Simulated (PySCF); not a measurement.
## A study: CBr₃F, SMILES `FC(Br)(Br)Br`

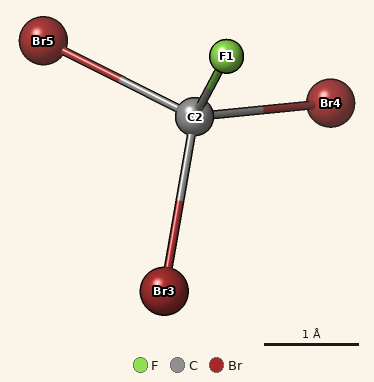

The molecule, with its atoms numbered as below. No frequency check shows the geometry to be a minimum.

Cartesian coordinates (Å):

```
F1      -0.0010   -0.0003    1.7702
C2      -0.0004   -0.0001    0.4465
Br3     -0.0165   -1.8436   -0.1773
Br4      1.6051    0.9075   -0.1771
Br5     -1.5882    0.9362   -0.1774
```

## 1. Bonding charge

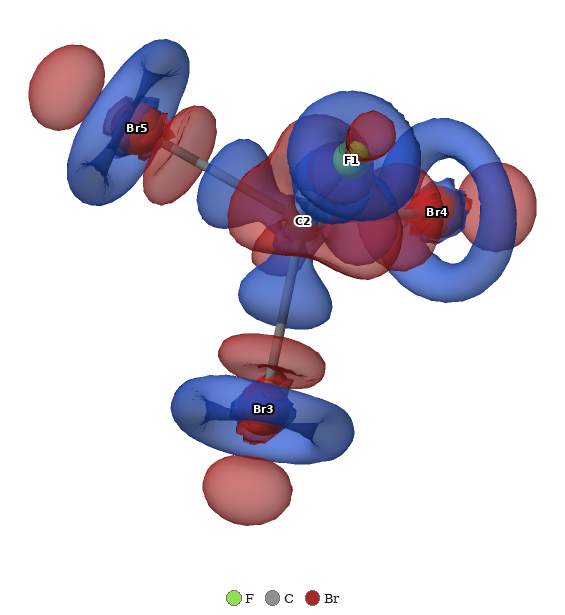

Deformation density (molecule less spherical, spin-averaged free atoms at the same positions), surfaces at ±0.07 e/Å³; blue: gain, red: loss.

Level of theory: PBE/def2-TZVP (PySCF), at a geometry from GFN2-xTB.

> How much density has each bond gained at its critical point, relative to the free atoms?

C2–Br5, C2–Br3 and C2–Br4: +0.19 e/Å³ at the bond critical point (bond length 1.95 Å, Mayer order 1.1). F1–C2: +0.14 e/Å³ at the bond critical point (bond length 1.32 Å, Mayer order 1.2). In all, 1.1 electrons gather in the regions of gain relative to the promolecule. A small or negative value marks a very polar bond, one between electron-rich atoms, whose free-atom densities already overlap strongly, a long bond to a heavier atom, or a closed-shell contact such as a hydrogen bond.

> Where do the Hirshfeld charges lie?

The highest Hirshfeld charge is on C2 (+0.10 e), the lowest on F1 (−0.05 e).

| atom | charge (e) |
| --- | --- |
| F1 | −0.05 |
| C2 | +0.10 |
| Br3 | −0.02 |
| Br4 | −0.02 |
| Br5 | −0.02 |

## 2. Bond critical points

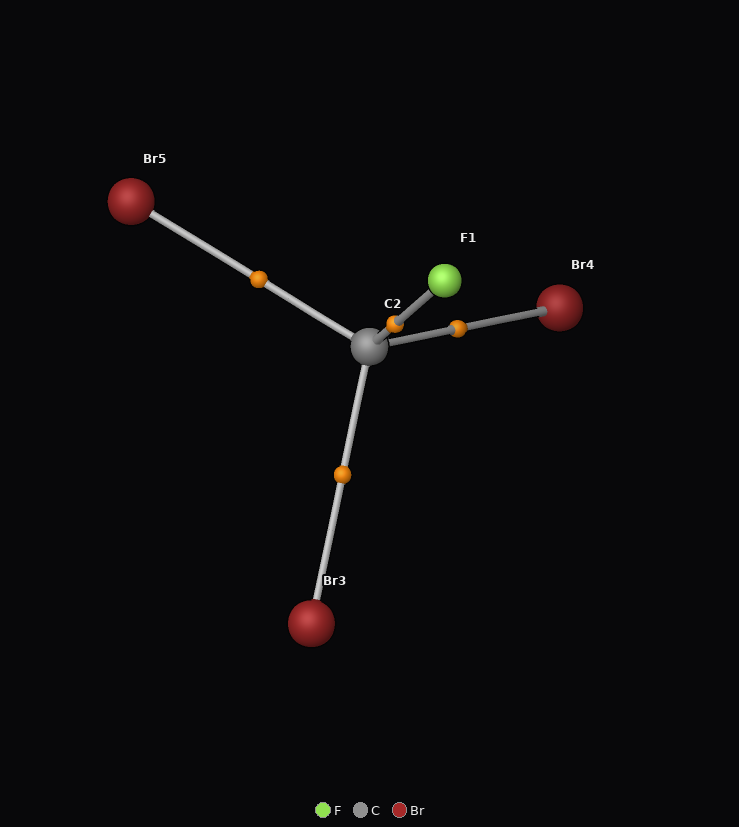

Molecular graph of the electron density (QTAIM): bond paths, bond critical points (orange), ring points (yellow, if any); weak paths are dashed.

> How many critical points of each kind are there, and does the count close?

5 nuclei, 4 bond, 0 ring and 0 cage critical points: 5 − 4 + 0 − 0 = 1, as the Poincaré–Hopf relation requires.

> What does the calculation give at each kind of bond critical point?

```json
{"bond": "F1–C2", "length (Å)": "1.324", "ρ (a.u.)": "0.291", "∇²ρ (a.u.)": "−0.35", "ε": "0.00", "H (a.u.)": "−0.457"}
{"bond": "C2–Br5 (3 alike)", "length (Å)": "1.946", "ρ (a.u.)": "0.155", "∇²ρ (a.u.)": "−0.12", "ε": "0.04", "H (a.u.)": "−0.088"}
```

> What kind of interaction is F1–C2?

Shared-shell (covalent): ρ = 0.291, ∇²ρ = −0.35, H = −0.457 a.u.

## 3. Local ionisation energy

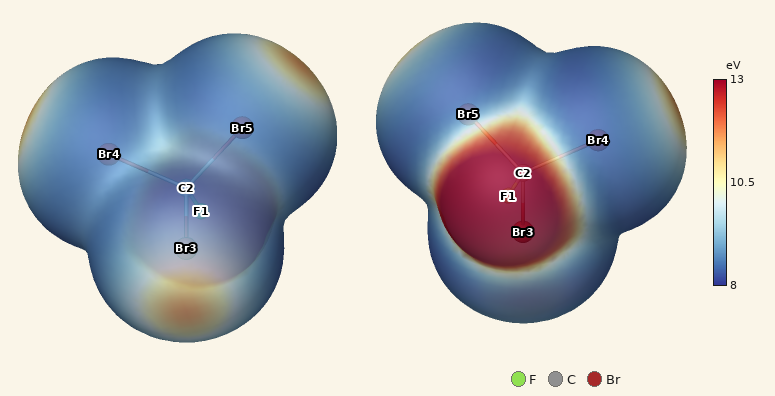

Average local ionisation energy on the surface of electron density 0.001 a.u. (back view left, front view right).

> Where are the most loosely bound electrons on this surface?

The lowest value is 8.3 eV, 2.2 Å from Br4, and at like points elsewhere. For comparison, the highest occupied orbital lies at −7.0 eV.

> What volume does the surface enclose, and what is the dipole moment?

About 135 Å³; the dipole moment is 0.2 D.

## 4. In an electric field

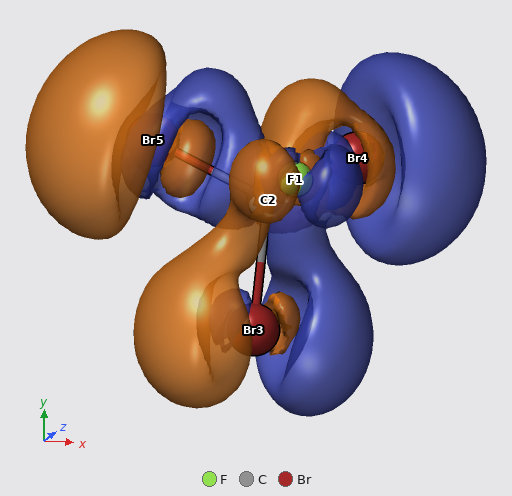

Change of the electron density in a uniform field of 0.21 V/Å, surfaces at ±0.001 e/Å³ (orange: gain, blue: loss).

PySCF calculation, PBE/def2-TZVP, gas phase; geometry: GFN2-xTB. A basis without diffuse functions makes polarisabilities too small.

> Along which Cartesian direction does the field point?

Along +x: electrons gather on the −x side, against the field.

> What dipole is induced, and what polarisability does it imply?

The induced dipole is 0.85 D (along the field); α along this axis, from the fields in both directions, is 84 bohr³ (12.4 Å³).

> Which atoms gain and lose the most charge?

Electrons gather most on Br5 (Hirshfeld charge changes by −0.027 e) and leave Br4 most (+0.027 e); 0.064 electrons are displaced in all.

## 5. Removing or adding an electron

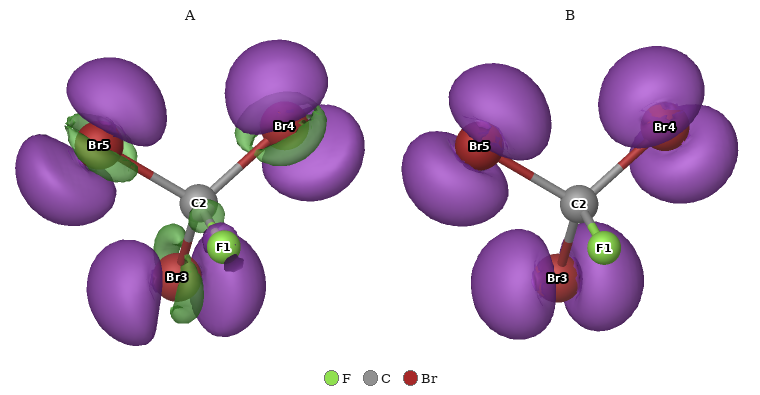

The Fukui function f⁻ from two separate SCF calculations and the density of the HOMO, at ±0.02 e/Å³ (purple positive, green negative).

Method: PBE/def2-TZVP; geometry: GFN2-xTB; program: PySCF.

> Which panel is which, and how good is the frozen-orbital picture?

A is f⁻ (it has negative regions), B the HOMO density. The HOMO lies on Br3, Br4 and Br5 (33 % each); f⁻ (Hirshfeld-condensed) is largest on Br3, Br4 and Br5 (0.31 each); the vertical ionisation energy is 9.82 eV (the stability of the cation's solution wasn't checked). Relaxation shifts 4 % of the electron between atoms. The orbital energy is −7.00 eV.

The PySCF runs shown took 44 s, 100 s and 2.2 min on 1 thread of Arm Neoverse V1 (shared host).
